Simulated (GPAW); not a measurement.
# Polarising 2H-NbSSe monolayer with a field along the normal

The dipole of the cell at several fields, atoms fixed. What does the strongest field give, and what length does the slope stand for?

**Method.** GPAW 26.7.0, plane waves (400 eV), PAW setups, PBE, 9×9 mesh, a dipole layer in the vacuum; geometry relaxed without an applied field with GPAW. The cell's area is 10.07 Å², and e/ε0 = 180.95 V Å.

The runs, one held back:

```tsv
field (V/Å)	dipole (e Å)
−0.2	−0.0719
−0.1	−0.0423
−0.05	−0.0275
0.05	0.0022
0.1	0.0170
0.2	0.0467
0.3	?
```

To predict: What is the dipole at 0.3 V/Å?

Worked answer. A line through the 6 points has the slope α = 0.297 e Å per V/Å and the intercept p₀ = −0.0126 e Å (r.m.s. residual 2.7e−05). At 0.3 V/Å it gives p = −0.0126 + 0.297 × 0.3 = 0.0763 e Å; the run gives 0.0764 e Å, so the response stays linear to 0.1 % of the induced part. Dividing by ε0 and the area: α/(ε0 A) = 0.297 × 180.95 / 10.07 = 5.33 Å, against 3.23 Å between the outer nuclei.

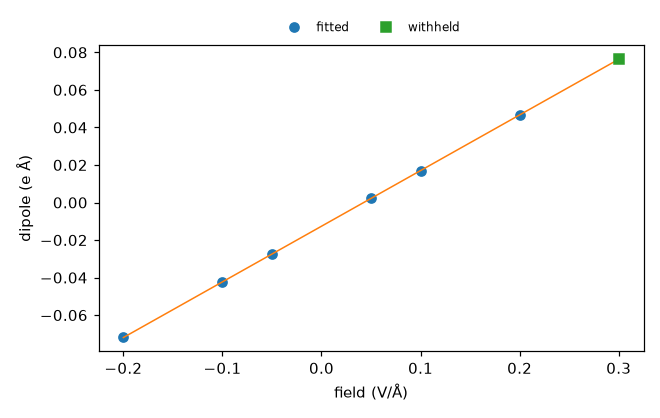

The line and the withheld run.

**Limits.** This is the electronic response alone; ions that move would add to it in polar layers. No run was spin-polarised, so magnetic states weren't tested. Layers with unlike faces were relaxed with their cell in a fully periodic cell without the dipole layer, so their atoms felt a small spurious field.

Measured cost of this study's runs, whether or not they are used above (GPAW, PBE, NbSeS, 3 atoms, k-mesh 9×9), all on 1 thread of Arm Neoverse V1, shared host:

| run | cutoff | runs | wall time |
| --- | --- | --- | --- |
| relaxation | 600 eV | 1 | 3 min |
| whole script | 400 eV | 8 | 14 to 40 s each |

[Logs are printed without paths, hosts, clocks, repeated set-up lines and the standing remarks that a program may print on its own settings, such as how far it seeks lower states.]
